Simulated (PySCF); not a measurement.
# C5H9NO2: magnetic properties

Wanted: magnetic properties for C5H9NO2 (`CC(=O)[C@H](C)C(N)=O`).

Computed with PySCF 2.14.0 and routines of our own; the level stands in each step. Atoms count from 0.

## 1. The system as given

17 atoms, charge 0, multiplicity 1; geometry from: GFN2-xTB.

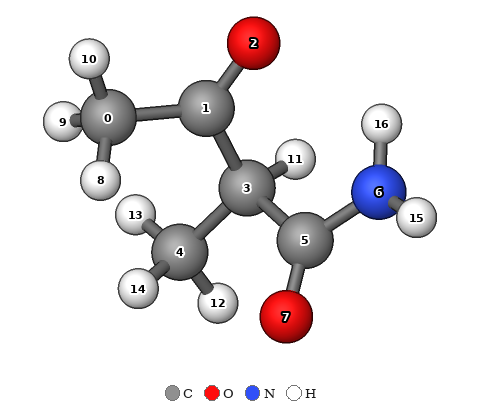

The starting geometry (carbon grey, oxygen red, nitrogen blue, hydrogen white).

## 2. Magnetic properties: GIAO HF/pcSseg-1

Job settings and geometry (Å):

```
{"job": {"kind": "mag", "xc": "HF", "basis": "pcSseg-1", "isotopologues": 2}, "charge": 0, "multiplicity": 1}
C     -0.665465    -1.855978    -0.490312
C     -0.176483    -0.953890     0.601509
O      0.339655    -1.370306     1.614866
C     -0.273353     0.541095     0.359750
C     -1.275841     0.999233    -0.688286
C      1.160807     0.959825    -0.035717
N      2.034069     0.850443     0.986028
O      1.446571     1.357836    -1.138339
H     -0.154972    -1.605165    -1.418089
H     -1.732848    -1.716721    -0.644198
H     -0.467484    -2.892330    -0.228416
H     -0.482587     1.016626     1.323311
H     -1.289387     2.086141    -0.717038
H     -2.276615     0.647090    -0.450399
H     -0.990314     0.649935    -1.676241
H      3.012693     0.996336     0.796016
H      1.784558     0.301859     1.795646
```

Level: GIAO HF/pcSseg-1 magnetisability, rotational g tensor and spin-rotation constants, non-relativistic, gas phase.

The run is started by

```bash
> OMP_NUM_THREADS=1 python excited_run.py task.json out
```

The driver reads the jobs from task.json and runs them one after another.

Standard output:

```text
final grid: 137800 points
cycle   1  E = -398.4527332023  dE =  1.969e+00  |g| = 1.062e+00  |ddm| = 3.531e+00
cycle   2  E = -398.5731964779  dE = -1.205e-01  |g| = 8.940e-01  |ddm| = 1.370e+00
cycle   3  E = -398.7150068957  dE = -1.418e-01  |g| = 8.635e-02  |ddm| = 6.926e-01
cycle   4  E = -398.7186402713  dE = -3.633e-03  |g| = 2.578e-02  |ddm| = 1.324e-01
cycle   5  E = -398.7190145258  dE = -3.743e-04  |g| = 1.137e-02  |ddm| = 5.277e-02
cycle   6  E = -398.7191075554  dE = -9.303e-05  |g| = 5.559e-03  |ddm| = 2.761e-02
cycle   7  E = -398.7191252168  dE = -1.766e-05  |g| = 1.926e-03  |ddm| = 1.348e-02
cycle   8  E = -398.7191270226  dE = -1.806e-06  |g| = 7.089e-04  |ddm| = 3.624e-03
cycle   9  E = -398.7191272423  dE = -2.197e-07  |g| = 1.808e-04  |ddm| = 1.184e-03
cycle  10  E = -398.7191272579  dE = -1.559e-08  |g| = 6.142e-05  |ddm| = 2.907e-04
cycle  11  E = -398.7191272598  dE = -1.880e-09  |g| = 1.868e-05  |ddm| = 1.076e-04
cycle  12  E = -398.7191272600  dE = -2.912e-10  |g| = 9.651e-06  |ddm| = 4.108e-05
converged SCF energy = -398.7191272600

Magnetisability tensor (1e-30 J/T^2)
    -1177.49        7.11       69.23
        7.11    -1173.00      -93.25
       69.23      -93.25    -1007.34
isotropic -1119.28   principal values   -1239.70  -1168.91   -949.22
isotropic susceptibility -67.404 1e-6 cm^3/mol

Inertial axes            a          b          c
rot. const./GHz      2.6530     1.8756     1.3684
chi total           -69.165    -60.018    -73.031
chi diamagnetic    -569.141   -732.166   -975.221
chi paramagnetic    499.976    672.149    902.190
quadrupole/D A       -5.312      2.687      2.625
g nuclear            0.6031     0.5659     0.5691
g electronic        -0.6231    -0.5923    -0.5800
g total             -0.0201    -0.0264    -0.0109

Spin-rotation constants (kHz, H = +C I.J)
atom  isotope        aa         bb         cc
  6    14N        0.243      0.088      0.100
  8     1H       -0.183     -0.181     -0.043
  9     1H       -0.236     -0.043     -0.118
 10     1H       -0.087     -0.145     -0.113
 11     1H       -0.275     -0.218      0.046
 12     1H       -0.083     -0.159     -0.117
 13     1H       -0.082     -0.160     -0.130
 14     1H       -0.312     -0.124     -0.007
 15     1H       -0.079     -0.136     -0.105
 16     1H       -0.074     -0.068     -0.115
  0    13C*       0.369      0.301      0.182
  1    13C*       1.192      0.913      0.505
  2    17O*      -1.264     -1.785     -0.446
  3    13C*       0.455      0.371      0.234
  4    13C*       0.308      0.245      0.167
  5    13C*       1.000      0.853      0.387
  7    17O*      -0.933     -1.063     -0.299
* in the singly substituted isotopologue

Isotopologues: g along a, b, c
2H    at 8,9,10,11,12,1    -0.0186    -0.0221    -0.0097
13C   at 0                 -0.0202    -0.0259    -0.0107
```

Wall time 26 s (1 thread of Arm Neoverse N1, shared host); peak memory 0.76 GiB.

Key values:

```csv
quantity,value
magnetisability,-1119·10⁻³⁰ J/T²
molar susceptibility,-67.4·10⁻⁶ cm³/mol
"rotational g (a, b, c)","-0.0201, -0.0264, -0.0109"
```

## 3. Magnetic properties: GIAO mPW1PW91/pcSseg-1 in acetone

Settings changed since step 2:

```diff
@@ -1,2 +1,2 @@
-{"job": {"kind": "mag", "xc": "HF", "basis": "pcSseg-1", "isotopologues": 2}, "charge": 0, "multiplicity": 1}
+{"job": {"kind": "mag", "xc": "mPW1PW91", "basis": "pcSseg-1", "solvent": "acetone"}, "charge": 0, "multiplicity": 1}
 C     -0.665465    -1.855978    -0.490312
```

Level: GIAO mPW1PW91/pcSseg-1 magnetisability, non-relativistic, IEF-PCM acetone.

Standard output:

```text
coarse grid: 14248 points
cycle   1  E = -400.7469655944  dE =  1.268e+00  |g| = 1.111e+00  |ddm| = 3.627e+00
cycle   2  E = -400.1398774084  dE =  6.071e-01  |g| = 2.113e+00  |ddm| = 2.585e+00
cycle   3  E = -400.9697924077  dE = -8.299e-01  |g| = 2.107e-01  |ddm| = 1.931e+00
cycle   4  E = -400.9790902502  dE = -9.298e-03  |g| = 6.791e-02  |ddm| = 1.891e-01
cycle   5  E = -400.9799766475  dE = -8.864e-04  |g| = 1.892e-02  |ddm| = 4.863e-02
cycle   6  E = -400.9800516860  dE = -7.504e-05  |g| = 5.340e-03  |ddm| = 1.680e-02
cycle   7  E = -400.9800564621  dE = -4.776e-06  |g| = 2.347e-03  |ddm| = 4.668e-03
final grid: 137800 points
cycle   8  E = -401.0495046902  dE = -5.164e-05  |g| = 1.194e-02  |ddm| = 3.889e-02
cycle   9  E = -401.0494439686  dE =  6.072e-05  |g| = 2.174e-02  |ddm| = 2.348e-02
cycle  10  E = -401.0495323364  dE = -8.837e-05  |g| = 1.887e-03  |ddm| = 1.555e-02
cycle  11  E = -401.0495330541  dE = -7.176e-07  |g| = 1.902e-04  |ddm| = 1.271e-03
cycle  12  E = -401.0495330602  dE = -6.121e-09  |g| = 1.163e-04  |ddm| = 2.391e-04
cycle  13  E = -401.0495330630  dE = -2.830e-09  |g| = 2.271e-05  |ddm| = 9.787e-05
cycle  14  E = -401.0495330632  dE = -1.096e-10  |g| = 6.309e-06  |ddm| = 2.357e-05
converged SCF energy = -401.0495330632

Magnetisability tensor (1e-30 J/T^2)
    -1140.62        7.61       71.02
        7.61    -1148.58     -106.43
       71.02     -106.43     -956.66
isotropic -1081.95   principal values   -1216.23  -1136.04   -893.59
isotropic susceptibility -65.157 1e-6 cm^3/mol

Inertial axes            a          b          c
rot. const./GHz      2.6530     1.8756     1.3684
chi total           -67.152    -57.050    -71.268
chi diamagnetic    -566.894   -730.460   -972.842
chi paramagnetic    499.743    673.409    901.573
quadrupole/D A       -5.542      3.373      2.169
```

Run time: 55 s. Hardware: 1 thread of Arm Neoverse N1, shared host; peak memory 0.91 GiB.

In short:

```csv
quantity,value
magnetisability,-1082·10⁻³⁰ J/T²
molar susceptibility,-65.2·10⁻⁶ cm³/mol
```

## 4. Magnetic properties: GIAO HCTH407/pcSseg-1

Settings changed since step 3:

```diff
@@ -1,2 +1,2 @@
-{"job": {"kind": "mag", "xc": "mPW1PW91", "basis": "pcSseg-1", "solvent": "acetone"}, "charge": 0, "multiplicity": 1}
+{"job": {"kind": "mag", "xc": "HCTH407", "basis": "pcSseg-1", "grid": 0, "scf": {"max_cycle": 74}}, "charge": 0, "multiplicity": 1}
 C     -0.665465    -1.855978    -0.490312
```

Method: GIAO HCTH407/pcSseg-1 magnetisability, rotational g tensor and spin-rotation constants, non-relativistic, gas phase.

Standard output:

```text
final grid: 14248 points
cycle   1  E = -400.6856096423  dE =  1.107e+00  |g| = 1.275e+00  |ddm| = 3.704e+00
cycle   2  E = -398.7644291801  dE =  1.921e+00  |g| = 3.192e+00  |ddm| = 5.355e+00
cycle   3  E = -400.9363502767  dE = -2.172e+00  |g| = 5.457e-01  |ddm| = 4.743e+00
cycle   4  E = -400.9988661004  dE = -6.252e-02  |g| = 2.053e-01  |ddm| = 5.697e-01
cycle   5  E = -401.0034281831  dE = -4.562e-03  |g| = 1.421e-01  |ddm| = 2.195e-01
cycle   6  E = -401.0075919947  dE = -4.164e-03  |g| = 3.126e-02  |ddm| = 1.332e-01
cycle   7  E = -401.0077582327  dE = -1.662e-04  |g| = 1.225e-02  |ddm| = 3.282e-02
cycle   8  E = -401.0077911063  dE = -3.287e-05  |g| = 2.150e-03  |ddm| = 1.160e-02
cycle   9  E = -401.0077919819  dE = -8.756e-07  |g| = 7.120e-04  |ddm| = 2.666e-03
cycle  10  E = -401.0077920893  dE = -1.074e-07  |g| = 2.209e-04  |ddm| = 8.631e-04
cycle  11  E = -401.0077921002  dE = -1.095e-08  |g| = 7.638e-05  |ddm| = 3.280e-04
cycle  12  E = -401.0077921016  dE = -1.334e-09  |g| = 1.158e-05  |ddm| = 9.127e-05
cycle  13  E = -401.0077921016  dE = -2.728e-12  |g| = 1.146e-05  |ddm| = 2.249e-05
converged SCF energy = -401.0077921016

Magnetisability tensor (1e-30 J/T^2)
    -1110.82       10.44       71.29
       10.44    -1123.05     -102.04
       71.29     -102.04     -929.12
isotropic -1054.33   principal values   -1188.61  -1104.99   -869.40
isotropic susceptibility -63.493 1e-6 cm^3/mol

Inertial axes            a          b          c
rot. const./GHz      2.6530     1.8756     1.3684
chi total           -65.457    -55.506    -69.518
chi diamagnetic    -567.038   -729.665   -972.038
chi paramagnetic    501.581    674.160    902.520
quadrupole/D A       -4.476      2.848      1.628
g nuclear            0.6031     0.5659     0.5691
g electronic        -0.6251    -0.5940    -0.5802
g total             -0.0221    -0.0282    -0.0111

Spin-rotation constants (kHz, H = +C I.J)
atom  isotope        aa         bb         cc
  6    14N        0.259      0.103      0.105
  8     1H       -0.171     -0.172     -0.037
  9     1H       -0.226     -0.030     -0.115
 10     1H       -0.086     -0.139     -0.116
 11     1H       -0.266     -0.199      0.056
 12     1H       -0.072     -0.159     -0.114
 13     1H       -0.068     -0.156     -0.127
 14     1H       -0.313     -0.120     -0.001
 15     1H       -0.070     -0.131     -0.107
 16     1H       -0.053     -0.071     -0.107
  0    13C*       0.409      0.332      0.201
  1    13C*       1.160      0.910      0.515
  2    17O*      -1.189     -1.717     -0.429
  3    13C*       0.519      0.436      0.269
  4    13C*       0.366      0.266      0.195
  5    13C*       0.986      0.782      0.402
  7    17O*      -0.961     -0.986     -0.323
* in the singly substituted isotopologue
```

Wall time 38 s (1 thread of Arm Neoverse N1, shared host); peak memory 0.7 GiB.

The run ended normally, but its values are not to be used for the molecule: grid level 0 is too coarse.

## 5. Outcome

| quantity | value |
| --- | --- |
| magnetisability (step 2, GIAO HF/pcSseg-1) | -1119·10⁻³⁰ J/T² |
| molar susceptibility (step 2, GIAO HF/pcSseg-1) | -67.4·10⁻⁶ cm³/mol |
| rotational g (a, b, c) (step 2, GIAO HF/pcSseg-1) | -0.0201, -0.0264, -0.0109 |
| runs | 0 failed, 1 ended on unsound input |

The values above hold for this geometry and these levels alone. Vibrational averaging and real surroundings are missing from these values.
